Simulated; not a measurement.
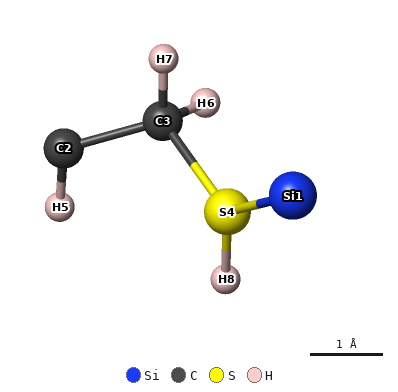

Starting structure of C2H4SSi. Style: ball-and-stick. Shown from a free direction.



Method: RKS PBE-D4/def2-SVP.

Input
```yaml
crystal:
  periodic: [false, false, false]
  atoms:
    - {symbol: Si, position_ang: [-0.308205, -2.478475, 2.842295]}
    - {symbol: C, position_ang: [-0.445687, 0.787017, -0.436949]}
    - {symbol: C, position_ang: [0.502773, 0.023193, 0.417194]}
    - {symbol: S, position_ang: [-0.062507, -1.658784, 0.859030]}
    - {symbol: H, position_ang: [-0.557867, 0.383778, -1.458032]}
    - {symbol: H, position_ang: [1.485081, -0.065062, -0.051965]}
    - {symbol: H, position_ang: [0.652774, 0.507116, 1.384268]}
    - {symbol: H, position_ang: [-0.116754, -2.134318, -0.395074]}
basis:
  gaussian: {orbitals: def2-SVP}
hamiltonian: {xc: pbe, dispersion: d4}
relax: {f_tol: 0.03, max_steps: 250}
```

Launched with:
```bash
dft run in.yaml --threads 2 --pin off --events-out ev --progress --plain --max-ram 4352MiB
```

What does the optimiser find from here?

The energy falls by 6.426 eV in 29 accepted moves (31 points after the start). Largest force component: 2.7 eV/Å at the start, 0.017 eV/Å at the end. The line search rejected the trial steps at points 19, 27 of the run, counted from 0. S4 moves most after the best rigid fit: 1.99 Å. By element the largest moves are S 1.99 Å, H 1.19 Å, C 0.92 Å, Si 0.91 Å. Among the contacts that change: S4–H8 1.342 → 3.572 Å, C3–S4 1.829 → 4.037 Å, C2–H8 2.940 → 1.102 Å, C2–S4 2.794 → 4.030 Å. New bonds form, among them: C2–H8 (2.94 → 1.10 Å). Bonds break, among them: C3–S4 (1.83 → 4.04 Å), S4–H8 (1.34 → 3.57 Å). Bond angles that change, for instance: C2–C3–H7 111.6° → 121.9°, H6–C3–H7 107.0° → 116.9°, C2–C3–H6 111.6° → 121.2°. The run took 43 s on 2 threads of Arm Neoverse V1 (shared host).

The structure at the end:

```xyz
8

Si   -0.7354   -1.9098    2.2691
C    -0.2440   -0.1015   -0.5256
C     0.7489    0.3395    0.2669
S     0.3659   -3.4276    1.6661
H    -1.1306    0.5157   -0.7452
H     1.6325   -0.2853    0.4770
H     0.7196    1.3365    0.7366
H    -0.2074   -1.1031   -0.9842
```

The end point in the same view:

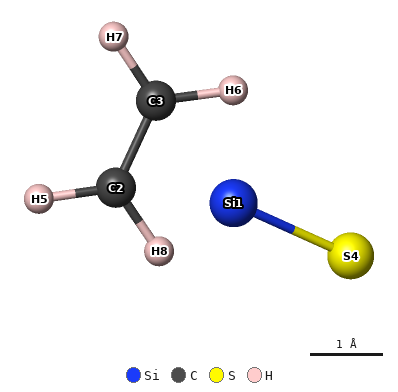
